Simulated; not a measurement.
## 1T-SrBrI 3 layers, AA: dipole of the cell against applied field, fitted and tested on a withheld row

System: 1T-SrBrI 3 layers, AA, 3 I, 3 Sr and 3 Br in the cell. Cell as run: a = 4.630, b = 4.630, c = 34.438 Å, angles 90.0, 90.0, 120.0°, 9 atoms. From the study “3-layer 1T-SrBrI (AA) in a perpendicular field”.

Method: plane-wave DFT, PBE-D3(BJ), built-in PAW; response to a field along the normal, atoms held. The program's warnings: xc potential rough in thin density. Semilocal functionals give gaps that are too small, and excitons are not included. Spin-orbit coupling is left out, which matters for the bands of elements this heavy.

Results; the value marked ? is withheld:

| applied field (V/Å) | dipole of the cell (e·Å) |
| --- | --- |
| -0.3 | -0.314 |
| -0.1 | -0.037 |
| 0 | ? |
| 0.1 | 0.239 |
| 0.5 | 0.793 |

**Question.** Choose a law, fit it, and give the withheld dipole of the cell (applied field = 0 V/Å).

**Law.** In a weak field the induced dipole is proportional to the field, so the points should lie on a straight line whose intercept is the permanent dipole. In symbols, p = c0 + c1 F, with dipole of the cell in e·Å.

**Fit.** Least squares on 4 rows: the means are 0.05 for F and 0.17025 for the value; the sums about the means are Sxx = 0.35 and Sxy = 0.48425. So c1 = Sxy/Sxx = 1.38357 and c0 = 0.17025 − c1 × 0.05 = 0.10107.

| applied field (V/Å) | computed | fit | computed − fit |
| --- | --- | --- | --- |
| -0.3 | -0.314 | -0.3140 | 0.0000 |
| -0.1 | -0.037 | -0.0373 | 0.0003 |
| 0.1 | 0.239 | 0.2394 | -0.0004 |
| 0.5 | 0.793 | 0.7929 | 0.0001 |

The slope, 1.38 e Å²/V, is the response of the cell; times 14.40 eV Å it is a polarisability volume α of 19.9 Å³. Over the cell's area of 18.56 Å², 4πα/A = 13.5 Å, which in a slab model is d (1 − 1/ε).

**Prediction.** At applied field = 0 V/Å the law predicts 0.1011 e·Å. The computed value is 0.101 e·Å, within one unit of its last digit of the prediction. The row lies between fitted rows, so this is an interpolation. The miss is of the size of the rounding of the printed values.

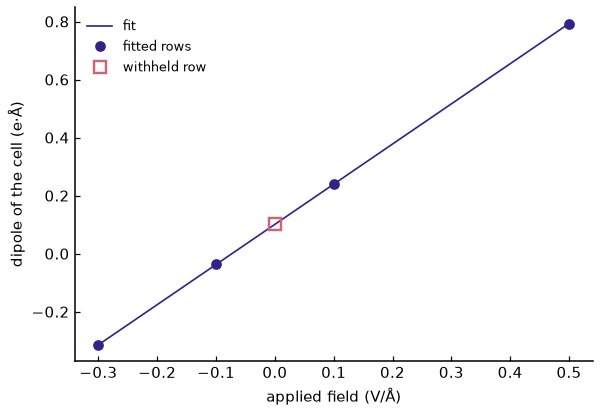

The rows, the fitted law and the withheld row.

Measured cost of this study's runs, whether or not they are used above (PBE-D3(BJ), SrIBr, 9 atoms, k-mesh 12×12×1, cutoff 420 eV), all on 4 threads of Intel Xeon 6975P-C (Granite Rapids), shared host:

| run | runs | wall time |
| --- | --- | --- |
| SCF, bands and DOS | 2 | 49 to 59 s each |
| SCF and bands | 3 | 42 to 43 s each |

[Hosts, paths, dates, database ids (printed as entryN), source tags and the programs' standing remarks are cut or masked in the printed files.]

[Maps of the electrostatic potential energy from the program leave out the sawtooth potential of an applied field or a dipole correction, so their vacuum need not be flat; planar profiles and work functions include it.]
